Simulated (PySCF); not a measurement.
# Geometry relaxation, with input and output: C$_{5}$H$_{10}$Si

System: C$_{5}$H$_{10}$Si, SMILES C#C[Si](C)(C)C.
Method: PBE0-D3(BJ)/def2-SVP geometry optimisation, gas phase (PySCF 2.14.0).

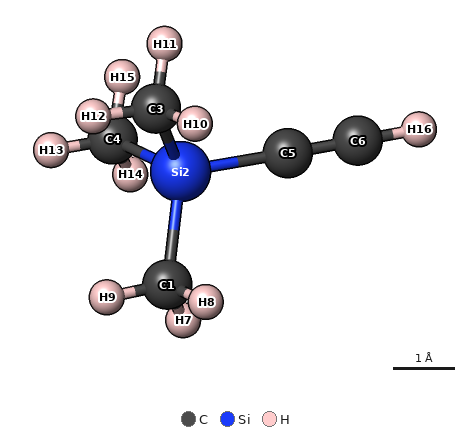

*The input geometry (ball-and-stick view, seen at a tilt; atoms are numbered from 1 in the order of the input).*

Key numbers

| quantity | value |
| --- | --- |
| outcome | converged |
| total energy | −485.429099 hartree |
| dipole moment | 0.45 D |
| point group | C3v |
| hardware | 1 CPU thread, shared host |
| wall time | 99 s |
| peak memory | 0.79 GiB |

Input
```
{"job": {"xc": "PBE0", "basis": "def2-SVP", "d3": "d3bj", "grid": 2, "kind": "geom", "shake": 0.01}, "charge": 0, "multiplicity": 1}
C     -0.600352    -1.470519    -1.098621
Si     0.016197    -0.001785    -0.044124
C     -0.440727     1.671414    -0.854632
C      1.938464    -0.137923     0.213646
C     -0.810371    -0.088205     1.611388
C     -1.349248    -0.133154     2.693348
H     -0.387197    -2.403137    -0.639211
H     -1.681835    -1.383704    -1.238593
H     -0.170554    -1.438729    -2.071369
H     -1.497166     1.776253    -0.957657
H     -0.086296     2.502287    -0.228775
H      0.039239     1.776020    -1.821113
H      2.412522    -0.091588    -0.737008
H      2.148548    -1.072526     0.711239
H      2.273942     0.656677     0.840229
H     -1.816619    -0.172696     3.643396
```

The first line tells a small driver script what to run in PySCF; the rest is the geometry in Å.

Command:
```bash
OMP_NUM_THREADS=1 python <driver script> task.json out
```

Log
```
step   0  E = -485.42118850  max force = 0.047358
step   1  E = -485.42781743  max force = 0.005805
step   2  E = -485.42859322  max force = 0.003062
step   3  E = -485.42894621  max force = 0.001225
step   4  E = -485.42897774  max force = 0.000514
step   5  E = -485.42901505  max force = 0.000704
step   6  E = -485.42904045  max force = 0.001115
step   7  E = -485.42907550  max force = 0.001049
step   8  E = -485.42909198  max force = 0.000562
step   9  E = -485.42909880  max force = 0.000420
optimisation converged
```

Trajectory as extended XYZ (Å, eV, eV/Å), 10 frames, from step=0 to step=9
```
16
Properties=species:S:1:pos:R:3:forces:R:3 step=0 energy=-13208.98334
C    -0.6004   -1.4705   -1.0986   -0.6149   1.7806   0.7999
Si    0.0162   -0.0018   -0.0441    0.6388  -0.0138  -0.3329
C    -0.4407    1.6714   -0.8546    1.1648  -0.6446   0.9434
C     1.9385   -0.1379    0.2137   -2.4352  -0.2195   0.1635
C    -0.8104   -0.0882    1.6114    0.4542   0.0599  -0.8858
C    -1.3493   -0.1331    2.6934   -0.0810  -0.0126   0.1889
H    -0.3872   -2.4031   -0.6392    0.3139  -1.2602   0.6328
H    -1.6818   -1.3837   -1.2386   -0.2852  -0.0340   0.0791
H    -0.1706   -1.4387   -2.0714    0.7077   0.0025  -1.2267
H    -1.4972    1.7763   -0.9577   -1.2363   0.0652  -0.2053
H    -0.0863    2.5023   -0.2288    0.0412   0.0167   0.1141
H     0.0392    1.7760   -1.8211    0.1844  -0.0171  -0.5838
H     2.4125   -0.0916   -0.7370    0.7418   0.0027  -1.1621
H     2.1486   -1.0725    0.7112    0.2493  -0.6757   0.2190
H     2.2739    0.6567    0.8402    0.4578   0.9781   0.6648
H    -1.8166   -0.1727    3.6434   -0.3013  -0.0281   0.5910
16
Properties=species:S:1:pos:R:3:forces:R:3 step=1 energy=-13209.16373
C    -1.1390   -0.8793   -1.2354    0.2985  -0.2250  -0.0183
Si    0.0362   -0.0106   -0.0545   -0.1756   0.1829   0.0601
C     0.2081    1.8028   -0.5184   -0.1921  -0.0439  -0.2063
C     1.7145   -0.8347    0.0077    0.1667   0.0824   0.0013
C    -0.7052   -0.0890    1.6383   -0.0562  -0.0312  -0.0140
C    -1.2338   -0.1461    2.7339   -0.0140   0.0061   0.1122
H    -1.1489   -1.9469   -0.9611   -0.1252  -0.0103  -0.0831
H    -2.1696   -0.5030   -1.2151   -0.0345   0.0935   0.1201
H    -0.7685   -0.8035   -2.2702    0.0154  -0.0088  -0.0140
H    -0.8093    2.2052   -0.6616    0.0866   0.0916   0.0071
H     0.7143    2.4155    0.2391    0.0456  -0.0542   0.1026
H     0.7511    1.9157   -1.4718   -0.0268  -0.0158   0.0217
H     2.1750   -0.8758   -0.9932   -0.0120   0.0063   0.0281
H     1.7034   -1.8514    0.4288   -0.0917   0.0275  -0.0145
H     2.3545   -0.2064    0.6496    0.0768  -0.1023  -0.0237
H    -1.6951   -0.1930    3.7067    0.0383   0.0010  -0.0793
16
Properties=species:S:1:pos:R:3:forces:R:3 step=2 energy=-13209.18484
C    -1.1254   -0.8912   -1.2357    0.1314  -0.1575  -0.0171
Si    0.0308   -0.0038   -0.0525   -0.0136   0.0517   0.0472
C     0.1960    1.8075   -0.5251   -0.1262  -0.0124  -0.0889
C     1.7170   -0.8278    0.0084    0.0623   0.1378   0.0336
C    -0.7135   -0.0866    1.6404   -0.0418  -0.0159  -0.0282
C    -1.2363   -0.1454    2.7388    0.0348   0.0095   0.0032
H    -1.1600   -1.9610   -0.9734   -0.0594   0.0131  -0.0286
H    -2.1509   -0.4968   -1.2016   -0.0032   0.0515   0.0347
H    -0.7561   -0.8131   -2.2713   -0.0087   0.0156   0.0073
H    -0.8101    2.2349   -0.6652    0.0360   0.0480   0.0161
H     0.7126    2.4012    0.2431    0.0316  -0.0437   0.0291
H     0.7419    1.9178   -1.4760    0.0053  -0.0118   0.0100
H     2.1741   -0.8719   -0.9931   -0.0198  -0.0076  -0.0059
H     1.6814   -1.8459    0.4223   -0.0610  -0.0172  -0.0136
H     2.3773   -0.2241    0.6520    0.0362  -0.0579  -0.0035
H    -1.6913   -0.1944    3.7119   -0.0039  -0.0032   0.0045
16
Properties=species:S:1:pos:R:3:forces:R:3 step=3 energy=-13209.19444
C    -1.1088   -0.9070   -1.2375   -0.0124  -0.0316   0.0087
Si    0.0260    0.0027   -0.0505    0.0309  -0.0281  -0.0009
C     0.1813    1.8105   -0.5323   -0.0439   0.0133  -0.0014
C     1.7160   -0.8135    0.0129    0.0295   0.0630   0.0398
C    -0.7215   -0.0847    1.6396   -0.0342  -0.0003  -0.0187
C    -1.2340   -0.1447    2.7427    0.0254   0.0046   0.0062
H    -1.1715   -1.9770   -0.9850    0.0032   0.0107   0.0170
H    -2.1270   -0.4905   -1.1963    0.0056   0.0058  -0.0302
H    -0.7392   -0.8239   -2.2722   -0.0086   0.0170   0.0014
H    -0.8113    2.2687   -0.6630   -0.0005   0.0009   0.0171
H     0.7164    2.3787    0.2438    0.0224  -0.0020  -0.0153
H     0.7307    1.9154   -1.4812    0.0119  -0.0022  -0.0020
H     2.1657   -0.8598   -0.9915   -0.0092  -0.0144  -0.0131
H     1.6469   -1.8364    0.4120   -0.0048  -0.0204  -0.0205
H     2.3987   -0.2429    0.6621   -0.0090  -0.0141   0.0070
H    -1.6805   -0.1962    3.7196   -0.0065  -0.0021   0.0050
16
Properties=species:S:1:pos:R:3:forces:R:3 step=4 energy=-13209.19530
C    -1.1067   -0.9094   -1.2386   -0.0142  -0.0030   0.0076
Si    0.0251    0.0029   -0.0502    0.0231  -0.0160  -0.0033
C     0.1778    1.8111   -0.5333   -0.0125   0.0050   0.0075
C     1.7167   -0.8108    0.0152    0.0043   0.0250   0.0189
C    -0.7244   -0.0846    1.6389   -0.0264   0.0001  -0.0116
C    -1.2329   -0.1442    2.7439    0.0206   0.0028   0.0046
H    -1.1734   -1.9783   -0.9838    0.0050   0.0039   0.0114
H    -2.1238   -0.4893   -1.2032    0.0044   0.0010  -0.0187
H    -0.7347   -0.8264   -2.2722    0.0005   0.0029  -0.0006
H    -0.8134    2.2740   -0.6569   -0.0024  -0.0038   0.0127
H     0.7213    2.3756    0.2398    0.0141   0.0017  -0.0133
H     0.7243    1.9145   -1.4842   -0.0005  -0.0010  -0.0044
H     2.1658   -0.8553   -0.9898   -0.0025  -0.0033  -0.0052
H     1.6424   -1.8369    0.4062    0.0014  -0.0103  -0.0141
H     2.4006   -0.2478    0.6691   -0.0099  -0.0040   0.0066
H    -1.6770   -0.1960    3.7220   -0.0050  -0.0011   0.0018
16
Properties=species:S:1:pos:R:3:forces:R:3 step=5 energy=-13209.19631
C    -1.1035   -0.9122   -1.2410   -0.0054   0.0277  -0.0039
Si    0.0235    0.0031   -0.0499   -0.0042   0.0108   0.0016
C     0.1729    1.8116   -0.5338    0.0312  -0.0057   0.0107
C     1.7161   -0.8072    0.0191   -0.0195  -0.0362  -0.0160
C    -0.7298   -0.0846    1.6376   -0.0089   0.0002  -0.0016
C    -1.2302   -0.1432    2.7463    0.0079  -0.0004   0.0032
H    -1.1761   -1.9786   -0.9791    0.0005  -0.0052  -0.0009
H    -2.1186   -0.4864   -1.2204   -0.0001  -0.0038   0.0039
H    -0.7232   -0.8335   -2.2720    0.0115  -0.0180  -0.0001
H    -0.8172    2.2803   -0.6400   -0.0044  -0.0026   0.0047
H     0.7347    2.3720    0.2295   -0.0006   0.0027  -0.0044
H     0.7078    1.9123   -1.4919   -0.0199   0.0007  -0.0082
H     2.1675   -0.8432   -0.9854    0.0095   0.0164   0.0079
H     1.6359   -1.8399    0.3927    0.0069   0.0063   0.0000
H     2.3975   -0.2562    0.6848   -0.0028   0.0066   0.0053
H    -1.6699   -0.1950    3.7265   -0.0016   0.0005  -0.0024
16
Properties=species:S:1:pos:R:3:forces:R:3 step=6 energy=-13209.19700
C    -1.1011   -0.9134   -1.2436    0.0048   0.0344  -0.0105
Si    0.0219    0.0033   -0.0498   -0.0179   0.0206   0.0043
C     0.1701    1.8120   -0.5335    0.0448  -0.0106   0.0055
C     1.7148   -0.8056    0.0221   -0.0274  -0.0573  -0.0313
C    -0.7341   -0.0847    1.6364    0.0059   0.0002   0.0038
C    -1.2278   -0.1424    2.7483   -0.0037  -0.0023   0.0020
H    -1.1796   -1.9776   -0.9745   -0.0041  -0.0083  -0.0061
H    -2.1144   -0.4833   -1.2364   -0.0028  -0.0043   0.0143
H    -0.7115   -0.8428   -2.2718    0.0133  -0.0239   0.0014
H    -0.8200    2.2843   -0.6216   -0.0041   0.0001   0.0011
H     0.7486    2.3697    0.2190   -0.0071   0.0016   0.0021
H     0.6890    1.9109   -1.5007   -0.0263   0.0015  -0.0080
H     2.1720   -0.8296   -0.9804    0.0141   0.0243   0.0129
H     1.6325   -1.8439    0.3799    0.0067   0.0128   0.0083
H     2.3911   -0.2635    0.6998    0.0025   0.0099   0.0046
H    -1.6641   -0.1940    3.7301    0.0013   0.0013  -0.0044
16
Properties=species:S:1:pos:R:3:forces:R:3 step=7 energy=-13209.19796
C    -1.0973   -0.9147   -1.2485    0.0155   0.0241  -0.0132
Si    0.0194    0.0035   -0.0500   -0.0259   0.0196   0.0034
C     0.1667    1.8122   -0.5330    0.0380  -0.0107  -0.0057
C     1.7123   -0.8043    0.0263   -0.0224  -0.0539  -0.0350
C    -0.7405   -0.0850    1.6345    0.0257   0.0006   0.0113
C    -1.2241   -0.1415    2.7508   -0.0200  -0.0038  -0.0034
H    -1.1879   -1.9747   -0.9666   -0.0090  -0.0072  -0.0075
H    -2.1069   -0.4765   -1.2632   -0.0045  -0.0021   0.0180
H    -0.6905   -0.8621   -2.2712    0.0086  -0.0191   0.0028
H    -0.8233    2.2900   -0.5867   -0.0021   0.0038  -0.0010
H     0.7742    2.3657    0.1995   -0.0095  -0.0004   0.0082
H     0.6519    1.9093   -1.5177   -0.0222   0.0020  -0.0042
H     2.1836   -0.8027   -0.9699    0.0137   0.0231   0.0135
H     1.6290   -1.8512    0.3577    0.0034   0.0137   0.0133
H     2.3767   -0.2760    0.7263    0.0062   0.0086   0.0032
H    -1.6558   -0.1924    3.7347    0.0046   0.0016  -0.0035
16
Properties=species:S:1:pos:R:3:forces:R:3 step=8 energy=-13209.19841
C    -1.0957   -0.9150   -1.2509    0.0125   0.0053  -0.0067
Si    0.0185    0.0034   -0.0505   -0.0169   0.0076  -0.0016
C     0.1659    1.8120   -0.5330    0.0137  -0.0055  -0.0084
C     1.7116   -0.8043    0.0279   -0.0086  -0.0231  -0.0183
C    -0.7421   -0.0856    1.6336    0.0289   0.0013   0.0125
C    -1.2233   -0.1418    2.7509   -0.0236  -0.0033  -0.0073
H    -1.1950   -1.9725   -0.9621   -0.0073  -0.0023  -0.0032
H    -2.1028   -0.4716   -1.2753   -0.0026   0.0010   0.0093
H    -0.6801   -0.8749   -2.2706    0.0018  -0.0068   0.0017
H    -0.8238    2.2926   -0.5660   -0.0001   0.0035   0.0004
H     0.7888    2.3630    0.1882   -0.0044  -0.0012   0.0060
H     0.6291    1.9094   -1.5282   -0.0091   0.0013  -0.0006
H     2.1934   -0.7859   -0.9630    0.0070   0.0111   0.0070
H     1.6297   -1.8551    0.3463    0.0005   0.0066   0.0078
H     2.3676   -0.2820    0.7406    0.0033   0.0035   0.0021
H    -1.6542   -0.1923    3.7351    0.0048   0.0009  -0.0006
16
Properties=species:S:1:pos:R:3:forces:R:3 step=9 energy=-13209.19859
C    -1.0957   -0.9150   -1.2510    0.0039  -0.0066   0.0005
Si    0.0191    0.0031   -0.0510   -0.0052  -0.0024  -0.0049
C     0.1664    1.8116   -0.5334   -0.0050  -0.0003  -0.0047
C     1.7125   -0.8043    0.0277    0.0019   0.0036  -0.0013
C    -0.7407   -0.0863    1.6334    0.0216   0.0017   0.0100
C    -1.2249   -0.1430    2.7494   -0.0185  -0.0020  -0.0079
H    -1.1997   -1.9715   -0.9597   -0.0030   0.0014   0.0008
H    -2.1015   -0.4686   -1.2765    0.0001   0.0025   0.0001
H    -0.6784   -0.8805   -2.2702   -0.0019   0.0018   0.0001
H    -0.8232    2.2931   -0.5580    0.0008   0.0013   0.0017
H     0.7944    2.3614    0.1843    0.0009  -0.0010   0.0012
H     0.6202    1.9100   -1.5326    0.0012   0.0004   0.0008
H     2.1997   -0.7785   -0.9603    0.0010   0.0002   0.0006
H     1.6324   -1.8559    0.3431   -0.0006  -0.0003   0.0005
H     2.3644   -0.2827    0.7451   -0.0006  -0.0006   0.0013
H    -1.6574   -0.1935    3.7328    0.0034   0.0002   0.0013
```

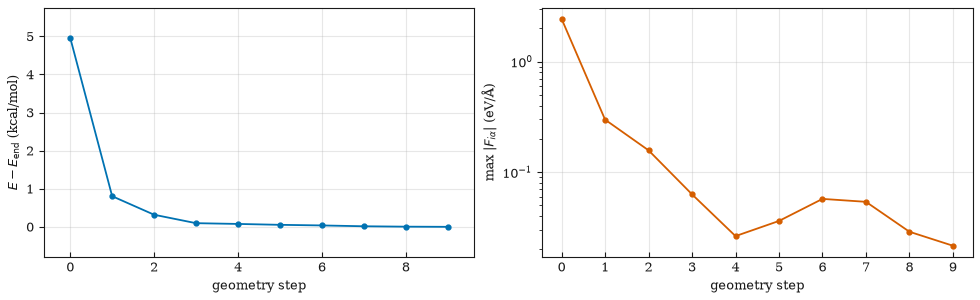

*Progress of the relaxation, step by step (steps are counted from 0).*

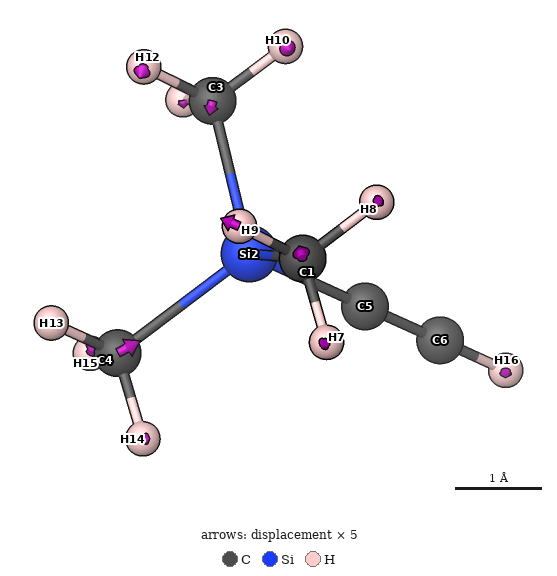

*The starting structure with the displacements as pink arrows, magnified 5 times (ball-and-stick view, seen at a tilt). The two geometries are laid on each other by the best rigid fit.*

Over 9 geometry steps the energy falls by 4.96 kcal/mol. The largest force component goes from 2.4 to 0.022 eV/Å. The largest move after the best rigid fit is that of C4, 0.063 Å. By element the largest moves are C 0.063 Å, H 0.051 Å, Si 0.008 Å. Among the contacts that change: Si2–C4 1.944 → 1.878 Å, C1–H7 1.061 → 1.101 Å, C3–H10 1.067 → 1.101 Å, C1–Si2 1.910 → 1.878 Å. Among the angles that change: H13–C4–H14 111.3° → 108.1°, Si2–C4–H14 108.3° → 110.9°. (Atoms are counted from 1 in the order of the input.)

Hardware: one thread of Arm Neoverse V1. The machine was shared with other jobs.
